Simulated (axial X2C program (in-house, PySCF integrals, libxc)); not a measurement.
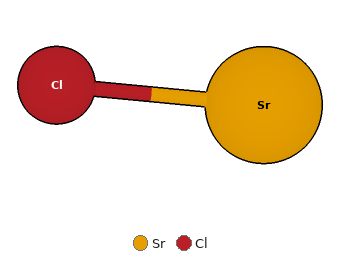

The molecule at the reference distance of 2.576 Å.

# Relativistic diatomic calculation, with input and output: SrCl

System: SrCl, single determinant with M_S = 1/2 and |Λ| = 0.
Method: HF, spin-free X2C-1e, Sr dyall-cv3z, Cl dyall-av3z (cores contracted) (axial X2C program (in-house, PySCF integrals, libxc)).

**Input file**
```
{"zs": [38, 17], "q": 0, "bas": ["dyall-cv3z", "dyall-av3z"], "levels": ["PBE0", "HF", "PBE"], "cc": true, "r0": 2.84, "thr": -1.0, "nmax": 90, "npts": 10, "nst": 2, "ntry": 6}
```

The line is the task of a batch: nuclear charges, charge, bases, the levels to run, a first guess of the distance and further settings. This report covers HF without spin-orbit coupling. The log is that of the reference distance 2.576 Å.

Hardware: 1 thread of Intel Xeon (Sapphire Rapids), 64 GiB of memory available, shared host.

Launched within a batch (the task file carries these settings):
```bash
python <driver script> task.json out
```

**Output**
```
spin-free X2C-1e  HF
basis functions 195  fitting functions 991  grid points 5082
iter        total energy     max residual
   1      -3638.370806703     3.43e-01
   2      -3638.392898192     9.82e-03
   3      -3638.393479363     5.45e-03
   4      -3638.393623160     3.12e-03
   5      -3638.393685094     5.55e-04
   6      -3638.393700239     6.30e-04
   7      -3638.393701985     1.84e-04
   8      -3638.393702155     2.77e-05
   9      -3638.393702181     2.79e-05
  10      -3638.393702184     7.37e-06
  11      -3638.393702185     1.47e-06
converged
one-electron -5300.83989903  Coulomb 1661.59284711  exact exchange -131.85180486  xc functional 0.00000000  nuclear repulsion 132.70515460
correlated 9  virtual 261  natural virtual 90  E(MP2) -0.211717357  MP2 remainder -0.001656200
iter   CCSD correlation   residual
   1     -0.221381846   6.84e-02
   2     -0.225308628   2.03e-02
   3     -0.225647889   5.98e-03
   4     -0.225614433   2.19e-03
   5     -0.225623154   7.41e-04
   6     -0.225622944   2.62e-04
   7     -0.225622766   7.20e-05
   8     -0.225623267   2.39e-05
   9     -0.225622980   7.24e-06
  10     -0.225622976   1.86e-06
(T) -0.009466140869707564  T1 0.0106  D1 0.0225  max T2 0.036
```

**The points of the curve**

| R (Å) | E (hartree) | dipole (D; origin at the first atom, positive when the second is positive) | highest filled (eV) | lowest empty (eV) |
| --- | --- | --- | --- | --- |
| 2.421 | −3638.385202 | −3.29 | −5.27 | −0.03 |
| 2.499 | −3638.390861 | −3.71 | −5.37 | −0.07 |
| 2.576 | −3638.393702 | −4.15 | −5.47 | −0.12 |
| 2.666 | −3638.394332 | −4.67 | −5.58 | −0.18 |
| 2.756 | −3638.392842 | −5.21 | −5.68 | −0.23 |

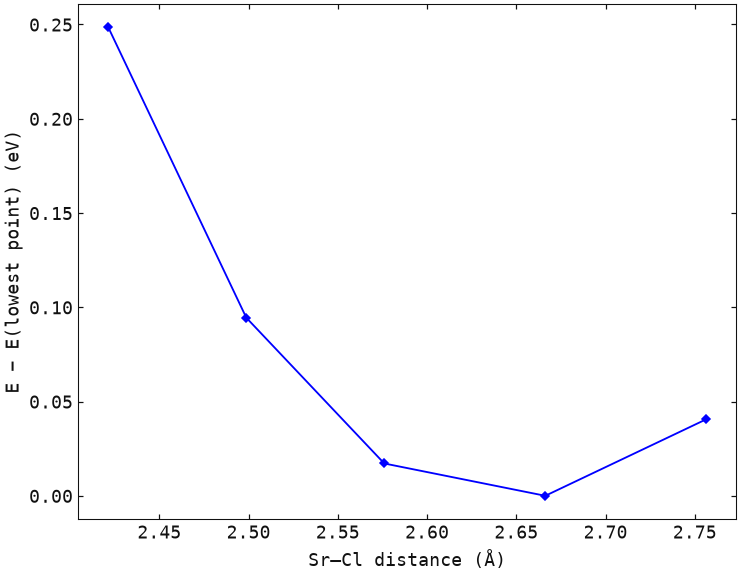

Energy at 5 bond lengths, for one set of occupations held fixed; the line joins the points. A polynomial of degree 3 through 5 points gives rₑ = 2.644 Å, ωₑ = 288.4 cm⁻¹ and Bₑ = 0.09641 cm⁻¹. The minimum lies 3.71 eV below Sr + Cl, each computed as one determinant at the same level.

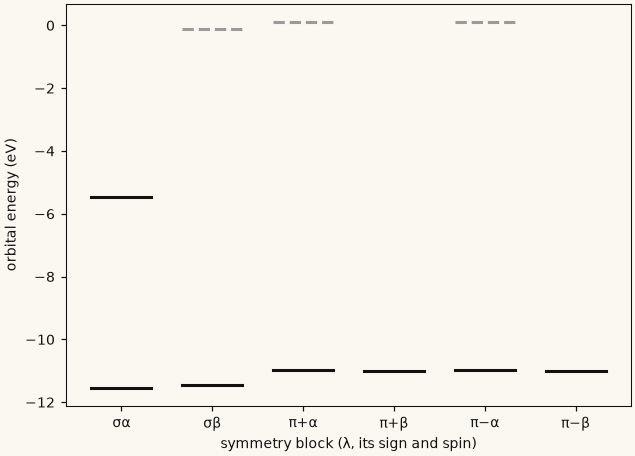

Orbital energies near the frontier at 2.58 Å, filled (solid) and empty (dashed); a label such as π−α means λ = −1 and α spin. The highest filled orbital (σα; 70 % Sr s, 22 % Sr p) lies at −5.47 eV, the lowest empty one (σβ; 85 % Sr s, 9 % Sr p) at −0.12 eV.

**Key numbers**

- outcome: converged
- bond length rₑ: 2.644 Å
- ωₑ: 288.4 cm⁻¹
- energy at the minimum: −3638.39440 hartree
- depth below the fragments: 3.71 eV
- largest ⟨S²⟩ along the curve: 0.75
- wall time: 5.6 s
- peak memory: 0.61 GiB

**Notes**

Hartree–Fock lacks correlation, so it usually binds too weakly. Caveats: 5 of the 10 points asked for were kept.
